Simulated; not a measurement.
# H2NOSi (charge -1): molecular dynamics, part 2 of 2

Aim: follow the molecule's vibrations and see whether its bonds hold. The start is relaxed first. Runs: 166 steps of 0.5 fs under a Nosé-Hoover thermostat at 300 K; 166 steps of 0.25 fs at constant energy (fourth-order Milne integrator), with velocities drawn for 400 K; 166 steps of 0.5 fs at constant energy, with velocities drawn for 1000 K. SMILES of the start: N=[SiH][O-].

RKS B3LYP-D4/6-31G*. The steps go on from the part before.

**10. Positions and forces**

Extended XYZ, with forces in eV/Å:

```xyz
5
time_fs=5.2 T=260 dE=0.0544
N    -0.666   -0.955   -0.051   -1.213   -2.359    0.296
Si    0.334    0.255    0.081    1.920    0.318    0.371
O     0.314    1.735   -0.298    0.078    1.823   -0.250
H    -1.635   -0.776   -0.261   -0.399    0.127   -0.274
H     1.681   -0.265    0.627   -0.386    0.091   -0.143
5
time_fs=10.5 T=296 dE=0.0402
N    -0.675   -0.963   -0.053   -1.271   -1.467    0.251
Si    0.351    0.256    0.084   -0.138    0.206   -0.256
O     0.302    1.749   -0.304    0.411    0.961    0.051
H    -1.665   -0.799   -0.252    0.221    0.122   -0.215
H     1.554   -0.392    0.647    0.777    0.178    0.169
5
time_fs=15.5 T=351 dE=0.0188
N    -0.704   -0.996   -0.049    0.345    0.075    0.385
Si    0.367    0.258    0.085   -1.123   -0.508   -0.412
O     0.297    1.778   -0.309    0.567   -0.405    0.392
H    -1.671   -0.786   -0.301    0.046    0.214   -0.213
H     1.573   -0.458    0.688    0.165    0.624   -0.151
5
time_fs=20.8 T=341 dE=0.0230
N    -0.729   -1.030   -0.039    1.030    1.165    0.219
Si    0.375    0.256    0.083   -1.472   -0.290   -0.521
O     0.300    1.801   -0.308    0.462   -1.415    0.530
H    -1.648   -0.728   -0.397    0.257    0.059    0.009
H     1.642   -0.380    0.699   -0.277    0.482   -0.237
5
time_fs=26.0 T=371 dE=0.0111
N    -0.735   -1.043   -0.025    1.169    1.454   -0.035
Si    0.368    0.252    0.075   -1.573    0.454   -0.641
O     0.311    1.803   -0.298    0.090   -1.427    0.326
H    -1.569   -0.651   -0.498    0.064   -0.187    0.160
H     1.664   -0.192    0.661    0.249   -0.294    0.191
5
time_fs=31.0 T=333 dE=0.0259
N    -0.721   -1.031   -0.011    0.762    0.834   -0.183
Si    0.350    0.252    0.063    0.058    0.383    0.086
O     0.322    1.783   -0.285   -0.289   -0.399   -0.107
H    -1.490   -0.618   -0.560   -0.271   -0.280    0.131
H     1.716   -0.068    0.655   -0.261   -0.538    0.074
5
time_fs=36.2 T=272 dE=0.0498
N    -0.693   -1.004   -0.001   -0.544   -0.385   -0.514
Si    0.331    0.255    0.052    1.563    0.014    0.805
O     0.330    1.758   -0.272   -0.387    1.204   -0.546
H    -1.469   -0.655   -0.591   -0.136   -0.360    0.297
H     1.710   -0.072    0.669   -0.496   -0.473   -0.042
5
time_fs=41.5 T=362 dE=0.0149
N    -0.673   -0.985    0.001   -1.111   -1.446   -0.412
Si    0.325    0.258    0.047    1.303   -0.071    0.753
O     0.332    1.750   -0.268   -0.156    1.844   -0.623
H    -1.500   -0.773   -0.559   -0.330   -0.101    0.090
H     1.600   -0.196    0.682    0.294   -0.226    0.191
```

On run 2: The temperature starts at 400 K and averages 329 K in the second half, where it ranges from 270 to 380 K. The total energy strays from its start by at most 0.00 meV/atom, under 0.1 % of the mean kinetic energy, which is good for a step of 0.25 fs. The bonding pattern survives the run.

**11. Run 3**

166 steps of 0.5 fs at constant energy, with velocities drawn for 1000 K, from the relaxed start.

Input file input.yaml:

```yaml
crystal:
  periodic: [false, false, false]
  atoms:
    - { symbol: "N", position_ang: [-0.693541, -1.014064, -0.024678] }
    - { symbol: Si, position_ang: [0.340499, 0.258433, 0.067727] }
    - { symbol: O, position_ang: [0.327389, 1.778034, -0.290355] }
    - { symbol: H, position_ang: [-1.603294, -0.763345, -0.424261] }
    - { symbol: H, position_ang: [1.628947, -0.259059, 0.671558] }
total_charge: -1
basis:
  gaussian: { orbitals: "6-31G*" }
hamiltonian:
  xc: b3lyp
  dispersion: d4
md:
  timestep: 0.5
  n_steps: 166
  ensemble: nve
  temperature: 1000.0
  initial_velocities: maxwell_boltzmann
  seed: 332398
scf:
  lower_state_search: "off"
```

Command:

```sh
dft run input.yaml --threads 1 --pin off --max-ram 2048MiB --backend cpu --events-out ev --progress --plain --runs-dir out
```

Output (excerpt; [...] marks lines left out):

```text
Warning: RAYON_NUM_THREADS=1 ignored (pool sized by the plan → 1); use --threads N
[...]
Functional definition: B3LYP
[...]
537 factors; integrals over basis functions are off by at most 4.0e-4 eV
[...]
mean field -11448.13713694 eV, -420.7112799565 hartree, gradient 3.5e-6 eV, S^2 0.000000; 0 other end points of the search recorded, 0 dependent functions left out
[...]
reference -11448.13733230 eV, -420.7112871357 hartree; 16, 16 occupied and 37, 37 virtual orbitals, 537 factors
md step     0: t =     0.00 fs  T =  1000.0 K  F+E_penalty+E_count = -11448.30146069 eV  E_kin = 0.387780 eV  conserved = -11447.91368070 eV  (13 SCF iters)
[...]
md step    20: t =    10.00 fs  T =   243.4 K  F+E_penalty+E_count = -11448.00579981 eV  E_kin = 0.094384 eV  conserved = -11447.91141617 eV  (20 SCF iters, 3 dispersion substeps)
[...]
md step    40: t =    20.00 fs  T =   137.3 K  F+E_penalty+E_count = -11447.96334142 eV  E_kin = 0.053235 eV  conserved = -11447.91010620 eV  (20 SCF iters, 3 dispersion substeps)
[...]
md step    60: t =    30.00 fs  T =   164.7 K  F+E_penalty+E_count = -11447.97510243 eV  E_kin = 0.063858 eV  conserved = -11447.91124409 eV  (20 SCF iters, 3 dispersion substeps)
[...]
md step    78: t =    39.00 fs  T =   526.7 K  F+E_penalty+E_count = -11448.11708690 eV  E_kin = 0.204248 eV  conserved = -11447.91283858 eV  (20 SCF iters, 3 dispersion substeps)
md step    79: t =    39.50 fs  T =   692.5 K  F+E_penalty+E_count = -11448.18206460 eV  E_kin = 0.268533 eV  conserved = -11447.91353210 eV  (20 SCF iters, 3 dispersion substeps)
```

**12. The log goes on: dynamics from the start**

The log, continued (excerpt; [...] marks lines left out):

```text
md step    80: t =    40.00 fs  T =   809.7 K  F+E_penalty+E_count = -11448.22770430 eV  E_kin = 0.313978 eV  conserved = -11447.91372636 eV  (20 SCF iters, 3 dispersion substeps)
[...]
md step   101: t =    50.50 fs  T =   946.9 K  F+E_penalty+E_count = -11448.28029795 eV  E_kin = 0.367186 eV  conserved = -11447.91311185 eV  (20 SCF iters, 3 dispersion substeps)
[...]
md step   122: t =    61.00 fs  T =   180.0 K  F+E_penalty+E_count = -11447.98101652 eV  E_kin = 0.069813 eV  conserved = -11447.91120373 eV  (15 SCF iters, 3 dispersion substeps)
[...]
md step   143: t =    71.50 fs  T =   178.3 K  F+E_penalty+E_count = -11447.97936093 eV  E_kin = 0.069129 eV  conserved = -11447.91023198 eV  (20 SCF iters, 3 dispersion substeps)
[...]
md step   166: t =    83.00 fs  T =   657.8 K  F+E_penalty+E_count = -11448.16728233 eV  E_kin = 0.255094 eV  conserved = -11447.91218866 eV  (20 SCF iters, 3 dispersion substeps)
Total energy: -11448.16747533 eV, -420.7123948718 hartree
Atom 0 at    -0.710141    -1.005101    -0.039729 Å, force     0.094796     0.273222     0.207632 eV/Å
Atom 1 at     0.359964     0.253960     0.068844 Å, force     0.392459    -0.415391     0.624142 eV/Å
Atom 2 at     0.304693     1.770795    -0.294984 Å, force     0.187263     0.000818     0.012389 eV/Å
Atom 3 at    -1.653963    -0.675111    -0.313939 Å, force     0.498331    -0.109713    -0.069844 eV/Å
Atom 4 at     1.728177    -0.232318     0.812732 Å, force    -1.172849     0.251063    -0.774319 eV/Å
Dipole moment:    -0.041249    -0.011661     0.013175 e Å
Checks for a lower state left out: stability, starts, cluster_reference, orbital_swaps, neighbouring_geometries, increment
```

It took 2.2 min on 1 thread of Arm Neoverse V2, shared host; peak memory 0.21 GiB.

**13. Frames and traces**

One step in 12; energies are changes from step 0:

```tsv
time (fs)	T (K)	potential energy change (meV/atom)	total energy change (meV/atom)
0.0	1000	0.0	0.00
6.0	831	13.1	-0.01
12.0	52	74.1	0.54
18.0	711	22.5	0.03
24.0	872	10.0	0.08
30.0	165	65.3	0.49
36.0	390	47.7	0.34
42.0	735	20.8	0.26
48.0	435	44.3	0.42
54.0	194	63.2	0.73
60.0	391	47.7	0.43
66.0	560	34.5	0.35
72.0	298	54.9	0.50
78.0	239	59.5	0.46
83.0	658	26.8	0.30
```

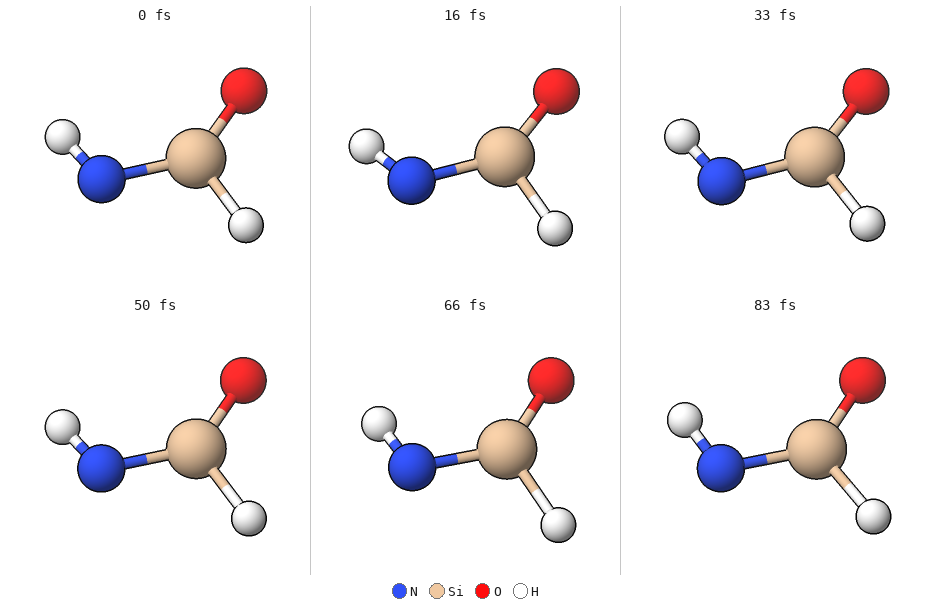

The system at six times, viewed from a chosen angle. Sticks join atoms within a bonding distance in each frame.

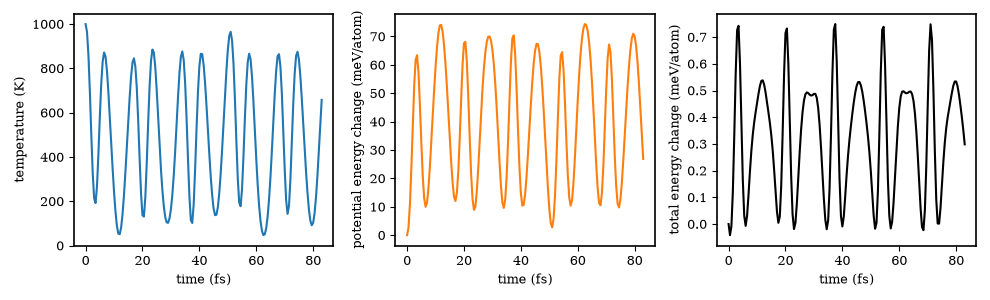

Traces against time; each panel has its own scale.

**14. Positions and forces**

Positions (Å) and forces (eV/Å):

```xyz
5
time_fs=10.5 T=155 dE=0.3302
N    -0.697   -1.036   -0.011    1.080    0.262    0.256
Si    0.317    0.269    0.064    1.467   -0.933    0.236
O     0.355    1.794   -0.285   -0.176   -0.321    0.098
H    -1.563   -0.946   -0.523   -0.503    0.350   -0.119
H     1.849   -0.328    0.613   -1.869    0.642   -0.470
5
time_fs=21.0 T=218 dE=0.3063
N    -0.671   -1.041   -0.002    0.189   -0.029   -0.010
Si    0.309    0.267    0.054   -2.112    1.162   -1.044
O     0.370    1.793   -0.276   -0.376   -0.024   -0.130
H    -1.553   -0.882   -0.459   -0.843    0.053   -0.255
H     1.464   -0.230    0.561    3.142   -1.161    1.438
5
time_fs=31.0 T=318 dE=0.2667
N    -0.671   -1.043   -0.013    0.458    0.015    0.209
Si    0.306    0.270    0.043    2.040   -0.940    1.374
O     0.364    1.789   -0.274   -0.253    0.200   -0.212
H    -1.605   -0.809   -0.308   -0.811    0.091   -0.411
H     1.714   -0.307    0.824   -1.435    0.634   -0.959
5
time_fs=41.5 T=816 dE=0.0723
N    -0.697   -1.032   -0.029    1.223    0.231    0.453
Si    0.335    0.260    0.057    0.274   -0.118    0.496
O     0.341    1.792   -0.284   -0.112   -0.420   -0.020
H    -1.642   -0.811   -0.289   -0.703    0.256   -0.419
H     1.656   -0.208    0.775   -0.681    0.051   -0.510
5
time_fs=52.0 T=820 dE=0.0697
N    -0.701   -1.000   -0.030    0.511   -0.173    0.206
Si    0.355    0.254    0.076   -1.565    0.588   -0.793
O     0.310    1.773   -0.296    0.154   -0.062    0.100
H    -1.587   -0.745   -0.451   -0.425    0.129   -0.141
H     1.581   -0.256    0.613    1.325   -0.483    0.629
5
time_fs=62.0 T=67 dE=0.3644
N    -0.701   -0.978   -0.030    0.018   -0.682    0.043
Si    0.352    0.257    0.083    1.902   -1.028    0.356
O     0.292    1.753   -0.301    0.313    0.689    0.040
H    -1.511   -0.648   -0.551   -0.470    0.041    0.014
H     1.868   -0.431    0.613   -1.763    0.980   -0.452
5
time_fs=72.5 T=467 dE=0.2080
N    -0.715   -0.988   -0.038    0.280    0.006    0.086
Si    0.373    0.245    0.086   -2.903    1.346   -1.447
O     0.290    1.764   -0.303    0.213   -0.194    0.165
H    -1.578   -0.627   -0.465    0.018   -0.111    0.082
H     1.585   -0.175    0.593    2.392   -1.047    1.115
5
time_fs=83.0 T=658 dE=0.1342
N    -0.710   -1.005   -0.040    0.095    0.273    0.208
Si    0.360    0.254    0.069    0.393   -0.415    0.624
O     0.305    1.771   -0.295    0.187    0.001    0.012
H    -1.654   -0.675   -0.314    0.498   -0.110   -0.070
H     1.728   -0.232    0.813   -1.173    0.251   -0.774
```

Reading of run 3. The temperature starts at 1000 K and averages 470 K in the second half, where it ranges from 47 to 965 K; a mean near half the start is what vibrations about a minimum give, since they share energy equally between motion and strain. The total energy strays from its start by at most 0.75 meV/atom, 2.0 % of the mean kinetic energy, fair for a step of 0.5 fs. No bond forms or breaks.

**15. Outcome**

What follows sums up all 2 parts.

```
                                     quantity                                    value
                      relaxation of the start                  5 moves, 0.021 eV lower
                                run 1: length                      166 steps of 0.5 fs
      run 1: temperature, first and last step                            300 and 367 K
              run 1: temperature, second half            mean 324 K, from 116 to 485 K
         run 1: potential energy, second half  +27 meV/atom from this run's first step
run 1: largest change of the conserved energy                            0.25 meV/atom
                run 1: bonds formed or broken                                        0
                                run 2: length                     166 steps of 0.25 fs
      run 2: temperature, first and last step                            400 and 362 K
              run 2: temperature, second half            mean 329 K, from 270 to 380 K
         run 2: potential energy, second half   +6 meV/atom from this run's first step
    run 2: largest change of the total energy                            0.00 meV/atom
                run 2: bonds formed or broken                                        0
                                run 3: length                      166 steps of 0.5 fs
      run 3: temperature, first and last step                           1000 and 658 K
              run 3: temperature, second half             mean 470 K, from 47 to 965 K
         run 3: potential energy, second half  +41 meV/atom from this run's first step
    run 3: largest change of the total energy                            0.75 meV/atom
                run 3: bonds formed or broken                                        0
```

Mean temperatures of the second halves: 324 K, 329 K, 470 K. No bond formed or broke in any run. A run of 83 fs with 5 atoms shows the motion but fixes no equilibrium value. The nuclei move classically, without zero-point motion, which matters most for hydrogen.
